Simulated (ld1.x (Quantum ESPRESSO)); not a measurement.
# As: generating and testing a TM potential

Do these settings give a usable potential? It is generated, then checked for transferability, scattering, ghosts and hardness.

Program: ld1.x (Quantum ESPRESSO) 7.5. Reference atom: PBE, scalar-relativistic, spherical and spin-unpolarised. All values are calculated.

## (1) Starting point

The settings as typed:

| Item | Value |
| --- | --- |
| element | arsenic (As, Z = 33) |
| type | norm-conserving Troullier–Martins (Kleinman–Bylander form) |
| frozen core | [Ar] |
| valence charge | 15 |
| reference configuration | 3d10 4s1.5 4p3.5 |
| partial waves | 4s (bound): rc 1.40 bohr; 4p (bound): rc 2.10 bohr; 3d (bound): rc 0.95 bohr |
| local potential | all-electron potential smoothed inside 1.80 bohr (lloc = -1) |
| core correction | Bessel-smoothed model core, default radius (core density twice the valence density) |

An earlier all-electron run gives the scale for the radii.

All-electron outer shells of the reference configuration (PBE, scalar-relativistic, ld1.x):

| shell | level (eV) | outermost node (bohr) | outermost maximum (bohr) |
| --- | --- | --- | --- |
| 3s | -191.17 | 0.25 | 0.52 |
| 3p | -134.54 | 0.22 | 0.52 |
| 3d | -41.48 | – | 0.47 |
| 4s | -14.94 | 0.73 | 1.61 |
| 4p | -5.52 | 0.78 | 1.97 |

## (2) The generation run

Contents of As.in:

```
 &input
   title='As', zed=33., rel=1, dft='PBE', iswitch=3,
   config='[Ar] 3d10 4s1.5 4p3.5',
   nld=3, rlderiv=2.30, eminld=-5.0, emaxld=5.0, deld=0.02
 /
 &inputp
   pseudotype=2, tm=.true., lloc=-1, rcloc=1.80,
   nlcc=.true., new_core_ps=.true.,
   file_pseudopw='As.UPF', file_wfcaegen='ae.wfc', file_wfcncgen='nc.wfc', file_beta='beta', file_chi='chi'
 /
3
4S  1  0   1.50   0.00  1.40  1.40  0.0
4P  2  1   3.50   0.00  2.10  2.10  0.0
3D  3  2  10.00   0.00  0.95  0.95  0.0
 &test
   configts(1)='3d10 4s1.5 4p3.5'
 /
```

The run is started by

```
ld1.x < As.in > As.out
```

Output in As.out (without the banner and most projector matrices):

```text
     Program LD1 v.7.5
     --------------------------- All-electron run ----------------------------

     As
     scalar relativistic calculation

     atomic number is 33.00
     dft =PBE   lsd =0 sic =0 latt =0  beta=0.20 tr2=1.0E-14
     Exchange-correlation= PBE
                           (   1   4   3   4   0   0   0)
     mesh =1209 r(mesh) =  99.83237 a.u. xmin = -7.00 dx = 0.01250
     1 Ry =  13.60569312 eV, c = 137.03599908

     n l     nl                  e(Ry)          e(Ha)          e(eV)
     1 0     1S 1( 2.00)      -861.4339      -430.7169    -11720.4047
     2 0     2S 1( 2.00)      -109.3370       -54.6685     -1487.6054
     2 1     2P 1( 6.00)       -95.8788       -47.9394     -1304.4970
     3 0     3S 1( 2.00)       -14.0507        -7.0253      -191.1689
     3 1     3P 1( 6.00)        -9.8883        -4.9442      -134.5373
     3 2     3D 1(10.00)        -3.0490        -1.5245       -41.4840
     4 0     4S 1( 1.50)        -1.0982        -0.5491       -14.9421
     4 1     4P 1( 3.50)        -0.4059        -0.2030        -5.5231

     final scf error:  6.9E-15 reached in  36 iterations

     Etot =   -4521.272907 Ry,   -2260.636453 Ha,  -61515.051693 eV

     Ekin =    4608.312096 Ry,    2304.156048 Ha,   62699.280188 eV
     Encl =  -10896.190129 Ry,   -5448.095065 Ha, -148250.219109 eV
     Eh   =    1933.761956 Ry,     966.880978 Ha,   26310.171743 eV
     Exc  =    -167.156829 Ry,     -83.578414 Ha,   -2274.284515 eV

     normalization and overlap integrals

     s(1S/1S) =  1.000000  <r> =   0.0455  <r2> =    0.0028  r(max) =   0.0296
     s(2S/2S) =  1.000000  <r> =   0.2028  <r2> =    0.0485  r(max) =   0.1701
     s(2P/2P) =  1.000000  <r> =   0.1772  <r2> =    0.0385  r(max) =   0.1358
     s(3S/3S) =  1.000000  <r> =   0.5982  <r2> =    0.4124  r(max) =   0.5239
     s(3P/3P) =  1.000000  <r> =   0.6171  <r2> =    0.4475  r(max) =   0.5239
     s(3D/3D) =  1.000000  <r> =   0.6775  <r2> =    0.5805  r(max) =   0.4740
     s(4S/4S) =  1.000000  <r> =   1.9278  <r2> =    4.2816  r(max) =   1.6136
     s(4P/4P) =  1.000000  <r> =   2.5175  <r2> =    7.5159  r(max) =   1.9709

     ------------------------ End of All-electron run ------------------------

     --------------------- Generating NC pseudopotential ---------------------

      Generating local potential from pseudized AE potential:
      Matching radius rcloc =   1.8000

      Local pseudo, rcloc= 1.783 Estimated cut-off energy=     7.68 Ry

      Computing core charge for nlcc:

       r > 0.28 : true rho core
      Core charge pseudized with two Bessel functions
      Integrated core pseudo-charge :  15.13

      Wfc   4S  rcut= 1.389  Using Troullier-Martins method

      Wfc   4P  rcut= 2.124  Using Troullier-Martins method

      Wfc   3D  rcut= 0.955  Using Troullier-Martins method

     ------------------- End of pseudopotential generation -------------------

     [... the all-electron block is printed once more ...]


     Computing logarithmic derivative in   2.30427
     Computing logarithmic derivative in   2.30427
     Computing the partial wave expansion
     R is outside the sphere for l=    0 j= 0.00
     R is outside the sphere for l=    1 j= 0.00
     R is outside the sphere for l=    2 j= 0.00

     ---------------------- Testing the pseudopotential ----------------------

     As
     scalar relativistic calculation

     atomic number is 33.00   valence charge is 15.00
     dft =PBE   lsd =0 sic =0 latt =0  beta=0.20 tr2=1.0E-14
     mesh =1209 r(mesh) =  99.83237 xmin = -7.00 dx = 0.01250

     n l     nl             e AE (Ry)        e PS (Ry)    De AE-PS (Ry)
     3 2     3D   1(10.00)       -3.04902       -3.04906        0.00004
     1 0     4S   1( 1.50)       -1.09822       -1.09822        0.00000
     2 1     4P   1( 3.50)       -0.40594       -0.40594        0.00000

     eps = 1.4E-15  iter =  6

     Etot =   -4521.272907 Ry,   -2260.636453 Ha,  -61515.051693 eV
     Etotps =  -292.429773 Ry,    -146.214887 Ha,   -3978.709758 eV

     Ekin =     286.372996 Ry,     143.186498 Ha,    3896.303102 eV
     Encl =    -429.011285 Ry,    -214.505643 Ha,   -5836.995895 eV
     Ehrt =     192.356050 Ry,      96.178025 Ha,    2617.137383 eV
     Ecxc =    -106.575148 Ry,     -53.287574 Ha,   -1450.028755 eV
     (Ecc =     -70.777306 Ry,     -35.388653 Ha,    -962.974299 eV)
     Epseu=    -235.572386 Ry,    -117.786193 Ha,   -3205.125594 eV

     ---------------------- End of pseudopotential test ----------------------
```

Wall time 1.7 s (1 thread of Neoverse-V1, shared host). This counts the later configuration tests of the new file too.

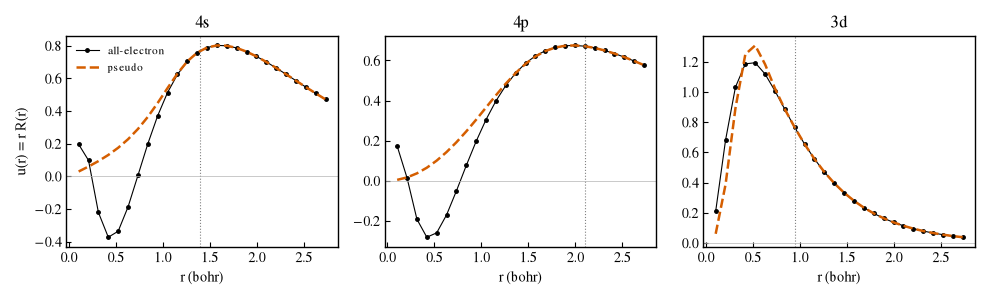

All-electron and pseudo partial waves (4s, 4p, 3d), with the matching radii dotted. The curves join 26 sampled radii, too few to resolve the innermost nodes.

## (3) Transferability test

Contents of As.test.in:

```
 &input
   title='As', zed=33., rel=1, dft='PBE', iswitch=2,
   config='[Ar] 3d10 4s1.5 4p3.5'
 /
 &test
   file_pseudo='As.UPF', nconf=8,
   configts(1)='3d10 4s1.5 4p3.5',
   configts(2)='3d10 4s2 4p3',
   configts(3)='3d10 4s2 4p2',
   configts(4)='3d10 4s2 4p1',
   configts(5)='3d10 4s0 4p5',
   configts(6)='3d10 4s2 4p2.5',
   configts(7)='3d10 4s2 4p3.3',
   configts(8)='3d10 4s1 4p0'
 /
```

The run is started by

```
ld1.x < As.test.in > As.test.out
```

As.test.out, the pseudopotential blocks, each with the warnings that came before it:

```text
     ---------------------- Testing the pseudopotential ----------------------

     As
     scalar relativistic calculation

     atomic number is 33.00   valence charge is 15.00
     dft =PBE   lsd =0 sic =0 latt =0  beta=0.20 tr2=1.0E-14
     mesh =1209 r(mesh) =  99.83237 xmin = -7.00 dx = 0.01250

     n l     nl             e AE (Ry)        e PS (Ry)    De AE-PS (Ry)
     3 2     3D   1(10.00)       -3.04902       -3.04906        0.00004
     1 0     4S   1( 1.50)       -1.09822       -1.09822        0.00000
     2 1     4P   1( 3.50)       -0.40594       -0.40594        0.00000

     eps = 1.0E-15  iter =  6

     Etot =   -4521.272907 Ry,   -2260.636453 Ha,  -61515.051693 eV
     Etotps =  -292.429774 Ry,    -146.214887 Ha,   -3978.709765 eV

     Ekin =     286.372996 Ry,     143.186498 Ha,    3896.303107 eV
     Encl =    -429.011286 Ry,    -214.505643 Ha,   -5836.995907 eV
     Ehrt =     192.356050 Ry,      96.178025 Ha,    2617.137393 eV
     Ecxc =    -106.575148 Ry,     -53.287574 Ha,   -1450.028756 eV
     (Ecc =     -70.777306 Ry,     -35.388653 Ha,    -962.974299 eV)
     Epseu=    -235.572387 Ry,    -117.786193 Ha,   -3205.125603 eV

     ---------------------- End of pseudopotential test ----------------------

     ---------------------- Testing the pseudopotential ----------------------

     As
     [...]
     n l     nl             e AE (Ry)        e PS (Ry)    De AE-PS (Ry)
     3 2     3D   1(10.00)       -2.98741       -2.98752        0.00012
     1 0     4S   1( 2.00)       -1.06528       -1.06544        0.00016
     2 1     4P   1( 3.00)       -0.38182       -0.38193        0.00011

     eps = 4.6E-15  iter = 13

     Etot =   -4521.616832 Ry,   -2260.808416 Ha,  -61519.731037 eV
     Etotps =  -292.773742 Ry,    -146.386871 Ha,   -3983.389684 eV
     dEtot_ae =      -0.343925 Ry
     dEtot_ps =      -0.343968 Ry,   Delta E=       0.000042 Ry

     [...]
     ---------------------- End of pseudopotential test ----------------------

     ---------------------- Testing the pseudopotential ----------------------

     As
     [...]
     n l     nl             e AE (Ry)        e PS (Ry)    De AE-PS (Ry)
     3 2     3D   1(10.00)       -3.70427       -3.69815       -0.00612  !
     1 0     4S   1( 2.00)       -1.71657       -1.71619       -0.00037
     2 1     4P   1( 2.00)       -0.98044       -0.98029       -0.00015

     eps = 8.1E-15  iter =  9

     Etot =   -4520.944389 Ry,   -2260.472195 Ha,  -61510.581986 eV
     Etotps =  -292.101204 Ry,    -146.050602 Ha,   -3974.239342 eV
     dEtot_ae =       0.328517 Ry
     dEtot_ps =       0.328570 Ry,   Delta E=      -0.000053 Ry

     [...]
     ---------------------- End of pseudopotential test ----------------------

     ---------------------- Testing the pseudopotential ----------------------

     As
     [...]
     n l     nl             e AE (Ry)        e PS (Ry)    De AE-PS (Ry)
     3 2     3D   1(10.00)       -4.55237       -4.53621       -0.01617  !
     1 0     4S   1( 2.00)       -2.45831       -2.45740       -0.00090
     2 1     4P   1( 1.00)       -1.66610       -1.66582       -0.00028

     eps = 5.2E-15  iter = 11

     Etot =   -4519.627442 Ry,   -2259.813721 Ha,  -61492.664003 eV
     Etotps =  -290.784321 Ry,    -145.392160 Ha,   -3956.322232 eV
     dEtot_ae =       1.645465 Ry
     dEtot_ps =       1.645453 Ry,   Delta E=       0.000011 Ry

     [...]
     ---------------------- End of pseudopotential test ----------------------

     ---------------------- Testing the pseudopotential ----------------------

     As
     [...]
     n l     nl             e AE (Ry)        e PS (Ry)    De AE-PS (Ry)
     3 2     3D   1(10.00)       -3.22368       -3.22434        0.00067
     1 0     4S   1( 0.00)       -1.18898       -1.18849       -0.00049
     2 1     4P   1( 5.00)       -0.47285       -0.47248       -0.00037

     eps = 8.7E-17  iter = 16

     Etot =   -4520.216237 Ry,   -2260.108119 Ha,  -61500.674977 eV
     Etotps =  -291.373130 Ry,    -145.686565 Ha,   -3964.333392 eV
     dEtot_ae =       1.056669 Ry
     dEtot_ps =       1.056644 Ry,   Delta E=       0.000025 Ry

     [...]
     ---------------------- End of pseudopotential test ----------------------

     BEWARE! Errors in PS-KS equations
     ---------------------- Testing the pseudopotential ----------------------

     As
     [...]
     n l     nl             e AE (Ry)        e PS (Ry)    De AE-PS (Ry)
     3 2     3D   1(10.00)       -3.32709       -3.32462       -0.00247
     1 0     4S   1( 2.00)       -1.37738       -1.37731       -0.00007
     2 1     4P   1( 2.50)       -0.66826       -0.66827        0.00001

     eps = 9.6E-15  iter = 10

     Etot =   -4521.355539 Ry,   -2260.677769 Ha,  -61516.175960 eV
     Etotps =  -292.512375 Ry,    -146.256187 Ha,   -3979.833605 eV
     dEtot_ae =      -0.082632 Ry
     dEtot_ps =      -0.082601 Ry,   Delta E=      -0.000031 Ry

     [...]
     ---------------------- End of pseudopotential test ----------------------

     ---------------------- Testing the pseudopotential ----------------------

     As
     [...]
     n l     nl             e AE (Ry)        e PS (Ry)    De AE-PS (Ry)
     3 2     3D   1(10.00)       -2.80484       -2.80599        0.00114
     1 0     4S   1( 2.00)       -0.89417       -0.89441        0.00024
     2 1     4P   1( 3.30)       -0.22500       -0.22513        0.00014

     eps = 5.5E-15  iter = 13

     Etot =   -4521.707525 Ry,   -2260.853762 Ha,  -61520.964971 eV
     Etotps =  -292.864486 Ry,    -146.432243 Ha,   -3984.624320 eV
     dEtot_ae =      -0.434618 Ry
     dEtot_ps =      -0.434712 Ry,   Delta E=       0.000094 Ry

     [...]
     ---------------------- End of pseudopotential test ----------------------

     BEWARE! Errors in PS-KS equations
     Warning: n=3, l=2 expected 0 nodes, found 1
     ---------------------- Testing the pseudopotential ----------------------

     As
     [...]
     n l     nl             e AE (Ry)        e PS (Ry)    De AE-PS (Ry)
     3 2     3D   1(10.00)       -6.65894       -6.62069       -0.03826  !
     1 0     4S   1( 1.00)       -4.18762       -4.18997        0.00235
     2 1     4P   1( 0.00)       -3.27438       -3.27888        0.00450

     eps = 2.4E-15  iter =  7

     Etot =   -4513.868824 Ry,   -2256.934412 Ha,  -61414.314022 eV
     Etotps =  -285.024214 Ry,    -142.512107 Ha,   -3877.951994 eV
     dEtot_ae =       7.404082 Ry
     dEtot_ps =       7.405560 Ry,   Delta E=      -0.001477 Ry

     [...]
     ---------------------- End of pseudopotential test ----------------------
```

2 tests gave no usable energy difference (3d10 4s2 4p2.5; 3d10 4s1 4p0).

Excitation and ionisation energies from 3d10 4s1.5 4p3.5, with the error of the potential.

| valence configuration | charge | ΔE all-electron (eV) | error AE − PS (meV) |
| --- | --- | --- | --- |
| 3d10 4s2 4p3 | 0 | -4.679 | +0.6 |
| 3d10 4s2 4p2 | +1 | 4.470 | -0.7 |
| 3d10 4s2 4p1 | +2 | 22.388 | +0.1 |
| 3d10 4s0 4p5 | 0 | 14.377 | +0.3 |
| 3d10 4s2 4p3.3 | -0.3 | -5.913 | +1.3 |

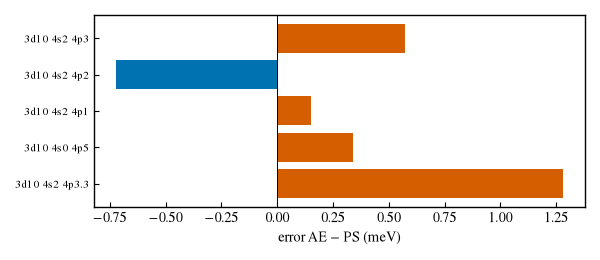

Error of the potential in each test configuration.

## (4) Does it scatter like the atom?

Taken from the files of the generation run. The phase is arctan(r·u′/u) with u = r·R, unwrapped, with energies in Ry. A pole is an energy at which the radial function vanishes at the test radius. The pseudo phase is shifted by a multiple of π to meet the all-electron one at the reference energy. Levels narrower than the energy grid can be missing from the poles. The last column is the largest difference on the grid between −1 and +1 Ry.

| channel | radius (bohr) | reference (Ry) | poles AE | poles PS | window around the reference with phases within 0.05 rad (Ry) | largest difference near zero (rad) |
| --- | --- | --- | --- | --- | --- | --- |
| s | 2.30 | -1.10 | 0.22 | 0.19, 4.72 | below 2.0 | 0.012 |
| p | 2.30 | -0.41 | 1.56 | 1.50 | below 3.2 | 0.006 |
| d | 2.30 | -3.05 | -3.02, 3.91 | -3.02, 4.56 | below 0.3 | 0.220 |

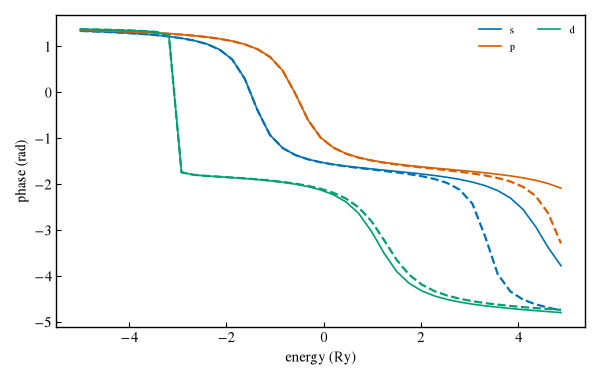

All-electron (solid) and pseudo (dashed) phases against energy.

## (5) Cutoff and ghost test in a Bessel basis

This step uses the generator's waves and projectors in a separate script. Basis: spherical Bessel functions vanishing at 20 bohr, q² up to the cutoff; potential fixed at the reference.

All-electron valence levels (Ry): 4s -1.0982, 4p -0.4059, 3d -3.0490. The lowest levels of each channel (Ry) by cutoff; the last column sums, over occupied levels, occupation times the distance from the level at 400 Ry. A positive value at high cutoff is not a bound level.

```
cutoff (Ry)     s #1     p #1     d #1    f #1  Σ f·Δε (mRy)
          8  -1.0255  -0.4016   0.0588  0.1132       31199.3
         15  -1.0841  -0.4043   0.0580  0.1132       31093.5
         25  -1.0892  -0.4058   0.0574  0.1132       31074.3
         40  -1.0963  -0.4059   0.0562  0.1132       31051.8
         55  -1.0973  -0.4059   0.0529  0.1132       31016.7
         90  -1.0981  -0.4059  -0.5013  0.1132       25473.4
        120  -1.0981  -0.4059  -1.7659  0.1132       12827.3
        180  -1.0982  -0.4059  -2.9234  0.1132        1252.6
        260  -1.0982  -0.4059  -3.0473  0.1132          13.7
        300  -1.0982  -0.4059  -3.0484  0.1132           2.6
        400  -1.0982  -0.4059  -3.0487  0.1132           0.0
```

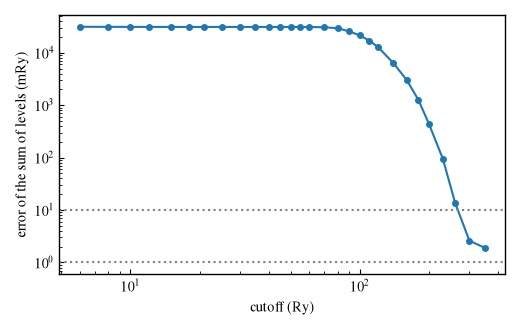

Occupation-weighted error of the valence levels against the cutoff; the dotted lines mark 10 and 1 mRy.

The sum stays within 10 mRy from 300 Ry and within 1 mRy only somewhere over 300 Ry. The sum leaves out empty levels, which can need more. Ghost test: no level below the all-electron spectrum of its channel (s, p, d, f tested).

## (6) Outcome

```
                                                quantity                                            value
               cutoffs for 10 and 1 mRy, occupied levels                           300 Ry and over 300 Ry
                                            bound ghosts                                       none found
                            largest test error (AE − PS)  +1.3 meV, for 3d10 4s2 4p3.3 (2 tests unsolved)
largest phase difference near zero energy, channels read                                        0.220 rad
```

The worst unpolarised test, 3d10 4s2 4p3.3, is off by 1.3 meV on 5.9 eV; by total energies transferability rates as very good where solved. Of the tests 2 gave no usable energy difference, which is a warning in itself. It counts as very hard, with 300 Ry needed at the looser tolerance. The tighter tolerance needs over 300 Ry, and converged work needs a cutoff nearer that. The slowest occupied level is 3d: taken alone it needs 300 Ry to come within 1 mRy, against 50 Ry for 4s. No bound ghost shows below the valence levels. Of the channels read, d scatters worst near zero energy, by up to 0.22 rad.
